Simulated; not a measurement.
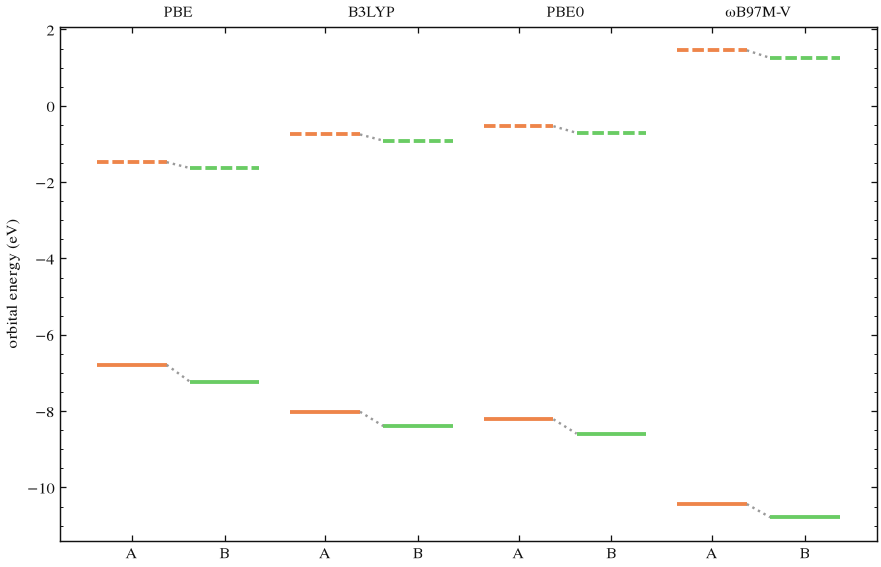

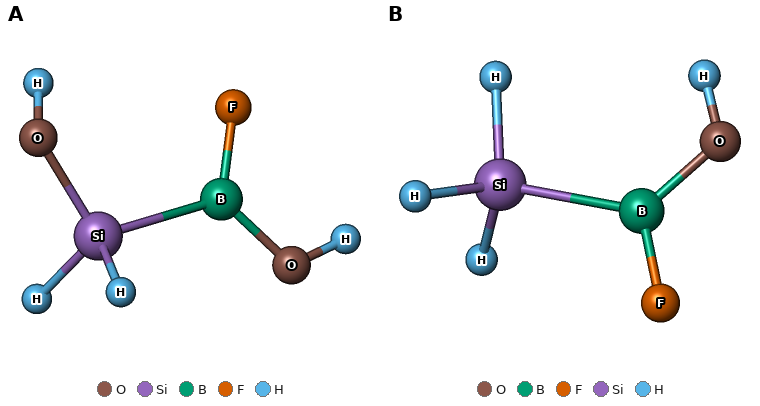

One change: A, BSiH₄O₂F (SMILES O[SiH2]B(O)F), becomes B, BSiH₄OF (SMILES OB(F)[SiH3]). OH on Si is replaced by H. HOMO (solid) and LUMO (dashed) computed in def2-TZVPP at PBE0-D4/def2-TZVP geometries, both minima by their frequencies, gas phase. Empty levels above zero depend strongly on the basis.

> What does the change do to HOMO and LUMO?

PBE: the HOMO falls by 0.44 eV, the LUMO falls by 0.15 eV, and the separation goes from 5.31 to 5.60 eV. B3LYP: the HOMO falls by 0.37 eV, the LUMO falls by 0.16 eV, and the separation goes from 7.27 to 7.48 eV. PBE0: the HOMO falls by 0.38 eV, the LUMO falls by 0.17 eV, and the separation goes from 7.68 to 7.88 eV. ωB97M-V: the HOMO falls by 0.34 eV, the LUMO falls by 0.20 eV, and the separation goes from 11.89 to 12.04 eV.

> Do the functionals agree on the effect?

They agree on the direction for both levels; the HOMO shift lies between −0.44 and −0.34 eV and the LUMO shift between −0.20 and −0.15 eV, while the separations themselves differ by up to 6.6 eV between functionals.

Caveats: one conformer of each flexible molecule.
